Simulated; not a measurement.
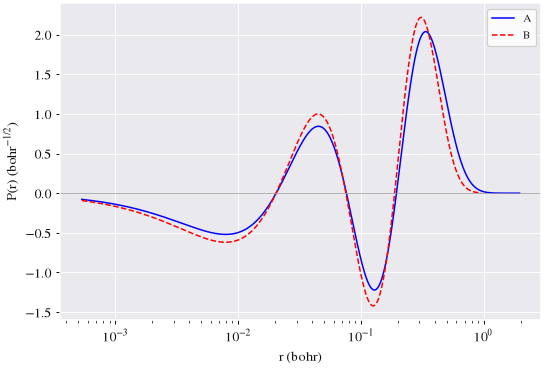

Two charge states of plutonium were computed: Pu³⁴⁺ in [Kr] 4d10 4f14; Pu⁶⁵⁺ in [Ar] 3d10 4s1 (high spin). All numbers are computed, not measured: non-relativistic Kohn-Sham, LB94 model potential, spin-polarised, spherical densities, point nucleus (the in-house radial solver).

The plot shows P(r) = r R(r) of the 4s up orbital in both runs.

Question: Which curve belongs to which run?

Answer: A is Pu³⁴⁺ in [Kr] 4d10 4f14 (⟨r⟩ = 0.351 bohr, eigenvalue −2177 eV); B is Pu⁶⁵⁺ in [Ar] 3d10 4s1 (high spin) (⟨r⟩ = 0.308 bohr, eigenvalue −4413 eV). Fewer electrons screen less, so the orbital shrinks.

Of two timed runs behind this, the shorter took 0.22 s of wall time and the longer 0.38 s, on one thread (processor not recorded).
